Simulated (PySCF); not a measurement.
# C$_{7}$H$_{8}$Cl (SMILES C[C]1CC=CC=C1Cl) (doublet): what the fields show

Input file:

```
{"job": {"kind": "epr", "basis": "pcH-1"}, "charge": 0, "multiplicity": 2}
C      1.931606     1.030798     0.265224
C      0.595519     0.387178     0.094565
C      0.560644    -1.083400    -0.183186
C     -0.810839    -1.642166    -0.341877
C     -1.920022    -0.872803    -0.237095
C     -1.834537     0.503501     0.026518
C     -0.570718     1.086836     0.182563
Cl    -0.509191     2.794633     0.505111
H      2.075162     1.818546    -0.475361
H      2.730883     0.301753     0.160996
H      2.008280     1.499368     1.247087
H      1.086469    -1.615128     0.626665
H      1.153764    -1.293352    -1.088176
H     -0.883590    -2.699523    -0.545461
H     -2.898852    -1.313894    -0.356993
H     -2.722177     1.106597     0.108007
```

Run with:

```sh
OMP_NUM_THREADS=1 python probes_run.py task.json out
```

Geometry: GFN2-xTB.

Level of theory: PySCF, UKS B3LYP, pcH-1 on C Cl H, non-relativistic, mean-field spin-orbit, GIAO.

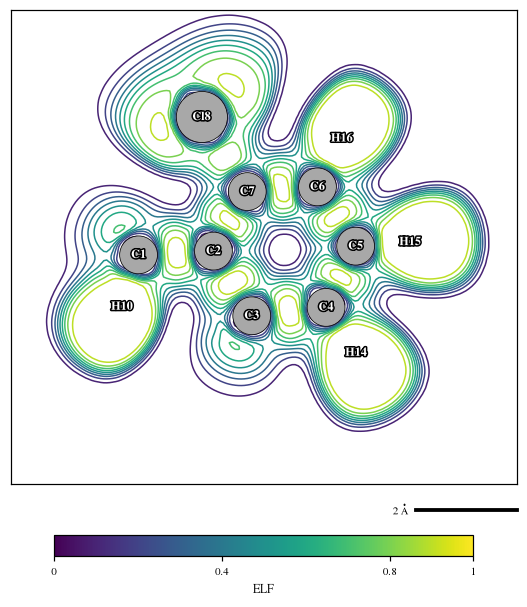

Figure 1. Electron localisation function on the plane of atoms C3, C2 and C7. Grey discs cover the atomic cores.

Question: Read the bonding off the picture.

Answer:
- The plane passes through C, Cl and H nuclei.
- C–C (1.35 Å): the ELF peaks at about 0.95 between the atoms, as expected for a covalent bond.
- C–Cl (1.74 Å): the ELF peaks at about 0.90 between the atoms (localised, covalent bonding).
- C–H (1.08 Å): the ELF climbs to about 1 towards the hydrogen, as it does in any bond to H; a covalent bond by its length.
- C–C (1.40 Å): the ELF peaks at about 0.95 between the atoms: localised, covalent bonding.
- C–C (1.49 Å): the ELF peaks at about 0.95 between the atoms (a shared electron pair).
- The ELF also peaks beside Cl8, away from the bonds: non-bonding electrons, paired or unpaired.

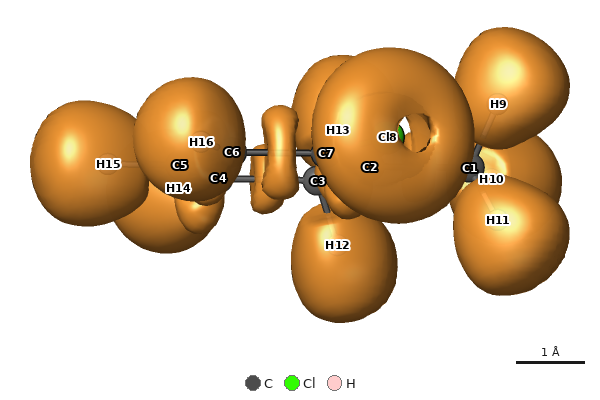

Figure 2. Isosurface of the electron localisation function at 0.8 (orange), seen from one side. Only the valence region is drawn (cores and ρ < 0.01 e/Å³ removed).

Question: Identify the bonds, lone pairs and shells in this picture.

Answer: At this value the surface marks out seven regions between bonded C–C atoms (shared pairs), one region between bonded C–Cl atoms (shared pairs), eight regions around hydrogen nuclei and one ring or bowl of non-bonding electrons around Cl.

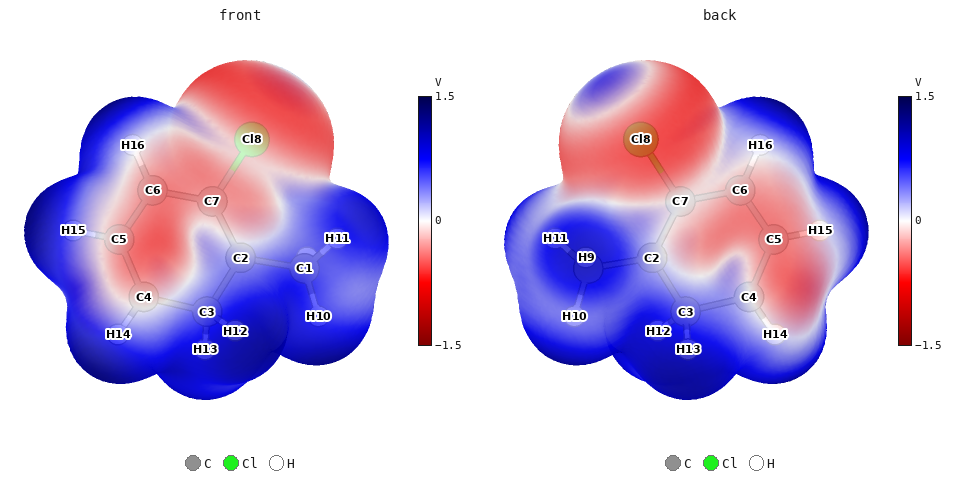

Figure 3. The electrostatic potential painted on the density surface at 0.004 e/bohr³, seen from the front and from behind; red is negative and blue positive.

Question: Where is the surface potential most negative and most positive?

Answer: The most negative region (about −0.7 V, or −16 kcal/mol for a unit charge) lies over Cl8, the most positive (about +1.3 V, or +30 kcal/mol for a unit charge) over H10, H14, H15 and H16. Cl8 shows a σ-hole: about +0.6 V, or +14 kcal/mol for a unit charge at the tip opposite its bond, against about −0.4 V, or −9 kcal/mol for a unit charge on its flanks.

Run time: the PySCF run behind this (16 atoms in its input) took 91 s of wall time on one thread of Arm Neoverse V1, with a peak memory of 0.97 GiB. The host was shared with other jobs.
